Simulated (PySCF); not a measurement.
# NH$_{5}$O: spin–spin coupling calculation

NH$_{5}$O, computed with B3LYP/pcJ-1 indirect spin-spin coupling, non-relativistic, gas phase (PySCF 2.14.0).

The geometry comes from this level: PBE0-D3(BJ)/def2-TZVPD. Figures and captions count atoms from 1; the log counts them from 0 in places.

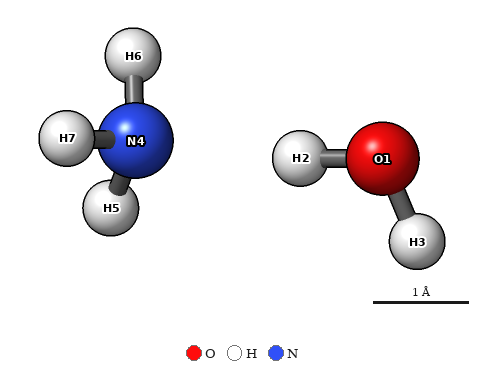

The input geometry (ball-and-stick view, seen at a tilt; atoms are numbered from 1 in the order of the input).

Input
```
{"job": {"kind": "j", "xc": "B3LYP", "basis": "pcJ-1"}, "charge": 0, "multiplicity": 1, "parts": [{"atoms": "0-2", "charge": 0, "multiplicity": 1}, {"atoms": "3-6", "charge": 0, "multiplicity": 1}]}
O     -0.133763     0.259990    -0.051208
H     -0.763913    -0.484415    -0.092136
H      0.728550    -0.133228    -0.197493
N     -2.153566    -1.828413    -0.137702
H     -1.894001    -2.735023    -0.507565
H     -2.913554    -1.477726    -0.708677
H     -2.521921    -1.976899     0.794383
```

The first line tells a small driver script what to run in PySCF; the rest is the geometry in Å.

Launch command:
```bash
OMP_NUM_THREADS=1 python <driver script> task.json out
```

Output
```
coarse grid: 5248 points
cycle   1  E = -132.8700377670  dE = -6.830e-02  |g| = 8.085e-01  |ddm| = 1.538e+00
cycle   2  E = -132.7604295680  dE =  1.096e-01  |g| = 1.142e+00  |ddm| = 9.953e-01
cycle   3  E = -132.9857066569  dE = -2.253e-01  |g| = 3.833e-02  |ddm| = 5.993e-01
cycle   4  E = -132.9858213974  dE = -1.147e-04  |g| = 2.780e-02  |ddm| = 3.102e-02
cycle   5  E = -132.9859585311  dE = -1.371e-04  |g| = 5.095e-03  |ddm| = 1.609e-02
cycle   6  E = -132.9859633061  dE = -4.775e-06  |g| = 2.929e-04  |ddm| = 2.808e-03
final grid: 49064 points
cycle   7  E = -133.0057163460  dE = -5.750e-05  |g| = 4.609e-03  |ddm| = 8.278e-03
cycle   8  E = -133.0057127550  dE =  3.591e-06  |g| = 6.260e-03  |ddm| = 5.520e-03
cycle   9  E = -133.0057202620  dE = -7.507e-06  |g| = 1.947e-04  |ddm| = 3.252e-03
cycle  10  E = -133.0057202640  dE = -1.922e-09  |g| = 1.677e-04  |ddm| = 1.669e-04
cycle  11  E = -133.0057202684  dE = -4.423e-09  |g| = 1.984e-05  |ddm| = 8.346e-05
cycle  12  E = -133.0057202684  dE = -6.122e-11  |g| = 2.708e-06  |ddm| = 1.261e-05
converged SCF energy = -133.0057202684

Indirect spin-spin couplings (Hz)
  i      j    bonds     total        FC       PSO       DSO        SD
  0 O    1 H    1    -74.093   -64.928    -9.112    -0.133     0.081
  0 O    2 H    1    -71.619   -55.684   -15.336    -0.126    -0.473
  0 O    3 N   99      3.447     3.548    -0.199     0.000     0.097
  0 O    5 H   99      0.471     0.513    -0.110     0.101    -0.033
  0 O    6 H   99      0.362     0.431    -0.128     0.112    -0.052
  1 H    2 H    2     -7.584    -9.501     7.651    -6.492     0.758
  1 H    3 N   99      4.255     4.491     0.453    -0.366    -0.324
  1 H    4 H   99      0.400     0.161     0.092     0.014     0.133
  1 H    5 H   99      0.467     0.225    -0.362     0.487     0.117
  1 H    6 H   99      0.444     0.214    -0.266     0.380     0.116
  2 H    3 N   99      0.317     0.278    -0.010     0.080    -0.031
  3 N    4 H    1    -64.464   -61.116    -3.042    -0.100    -0.206
  3 N    5 H    1    -65.311   -62.050    -2.956    -0.101    -0.204
  3 N    6 H    1    -65.186   -61.912    -2.970    -0.101    -0.204
  4 H    5 H    2    -10.674   -11.584     5.560    -5.149     0.500
  4 H    6 H    2    -10.529   -11.439     5.579    -5.166     0.495
  5 H    6 H    2    -10.707   -11.604     5.538    -5.142     0.501

== part 1 alone, relaxed ==
coarse grid: 2328 points
cycle   1  E = -76.3259377207  dE =  1.388e-02  |g| = 7.133e-01  |ddm| = 9.770e-01
cycle   2  E = -76.2352898959  dE =  9.065e-02  |g| = 1.027e+00  |ddm| = 8.169e-01
cycle   3  E = -76.4126895040  dE = -1.774e-01  |g| = 2.627e-02  |ddm| = 4.963e-01
cycle   4  E = -76.4127965842  dE = -1.071e-04  |g| = 4.481e-03  |ddm| = 1.217e-02
cycle   5  E = -76.4127991825  dE = -2.598e-06  |g| = 3.970e-04  |ddm| = 1.735e-03
final grid: 21952 points
cycle   6  E = -76.4283510403  dE = -4.342e-05  |g| = 1.628e-03  |ddm| = 4.687e-03
cycle   7  E = -76.4283509788  dE =  6.150e-08  |g| = 1.311e-03  |ddm| = 1.057e-03
cycle   8  E = -76.4283512082  dE = -2.294e-07  |g| = 5.573e-04  |ddm| = 7.996e-04
cycle   9  E = -76.4283512543  dE = -4.609e-08  |g| = 5.864e-06  |ddm| = 2.333e-04
cycle  10  E = -76.4283512543  dE = -6.537e-12  |g| = 1.082e-06  |ddm| = 4.079e-06
converged SCF energy = -76.4283512543

Indirect spin-spin couplings (Hz)
  i      j    bonds     total        FC       PSO       DSO        SD
  0 O    1 H    1    -70.241   -56.614   -13.275    -0.065    -0.287
  0 O    2 H    1    -70.240   -56.614   -13.275    -0.065    -0.287
  1 H    2 H    2     -7.610   -10.002     8.721    -7.164     0.835

== part 2 alone, relaxed ==
coarse grid: 2928 points
cycle   1  E = -56.5226916536  dE = -7.985e-02  |g| = 4.129e-01  |ddm| = 1.173e+00
cycle   2  E = -56.4938512219  dE =  2.884e-02  |g| = 5.632e-01  |ddm| = 5.549e-01
cycle   3  E = -56.5588688034  dE = -6.502e-02  |g| = 1.966e-02  |ddm| = 3.146e-01
cycle   4  E = -56.5589328557  dE = -6.405e-05  |g| = 3.565e-03  |ddm| = 1.450e-02
cycle   5  E = -56.5589349809  dE = -2.125e-06  |g| = 1.795e-04  |ddm| = 1.942e-03
final grid: 27112 points
cycle   6  E = -56.5633073434  dE = -1.137e-05  |g| = 4.521e-03  |ddm| = 5.782e-03
cycle   7  E = -56.5633035217  dE =  3.822e-06  |g| = 6.403e-03  |ddm| = 5.630e-03
cycle   8  E = -56.5633114396  dE = -7.918e-06  |g| = 7.292e-05  |ddm| = 3.223e-03
cycle   9  E = -56.5633114406  dE = -9.365e-10  |g| = 6.533e-06  |ddm| = 3.624e-05
converged SCF energy = -56.5633114406

Indirect spin-spin couplings (Hz)
  i      j    bonds     total        FC       PSO       DSO        SD
  0 N    1 H    1    -61.800   -58.310    -3.183    -0.076    -0.231
  0 N    2 H    1    -61.798   -58.309    -3.183    -0.076    -0.231
  0 N    3 H    1    -61.799   -58.310    -3.183    -0.076    -0.231
  1 H    2 H    2    -10.192   -11.158     5.737    -5.256     0.484
  1 H    3 H    2    -10.192   -11.158     5.737    -5.256     0.484
  2 H    3 H    2    -10.192   -11.158     5.737    -5.256     0.484
```

Results in brief

| quantity | value |
| --- | --- |
| outcome | converged |
| total energy | −133.005720 hartree |
| HOMO | −7.05 eV |
| LUMO | 0.62 eV |
| dipole moment | 4.11 D |
| hardware | 1 CPU thread, shared host |
| wall time | 8.7 s |
| peak memory | 0.59 GiB |

Hardware: one thread of Arm Neoverse N1. The machine was shared with other jobs.
